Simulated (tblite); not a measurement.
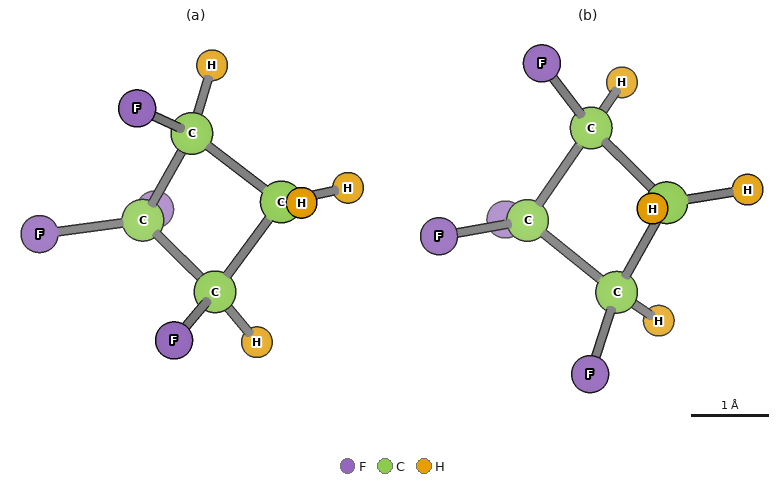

The structure of C4H4F4 before (left) and after (right) a relaxation, at one scale.

Style: ball-and-stick. Shown at a tilt.

Theory: GFN2-xTB geometry optimisation, gas phase in tblite. 

Describe what moved and what it gained.

After 46 geometry steps the energy has fallen by 43.2 kJ/mol. The largest move after the best rigid fit is that of an F atom, 0.73 Å. By element the largest moves are F 0.73 Å, H 0.67 Å, C 0.21 Å. Near-neighbour distances that change, for instance: C–F 1.390 → 1.339 Å, C–C 1.502 → 1.548 Å, C–H 1.119 → 1.089 Å, C–C 1.511 → 1.537 Å. Bond angles that change, for instance: F–C–H 115.4° → 107.9°, C–C–H 110.3° → 115.7°, C–C–H 112.0° → 116.7°. Among other motions, torsion angles change about C–C by about 35°, C–C by about 30°, C–C by about 30°.

Cost: the GFN2-xTB geometry optimisation behind this (12 atoms in its input) took 0.34 s of wall time on one thread of Arm Neoverse N1, with a peak memory of 0.18 GiB. The host was shared with other jobs, which can slow a run.
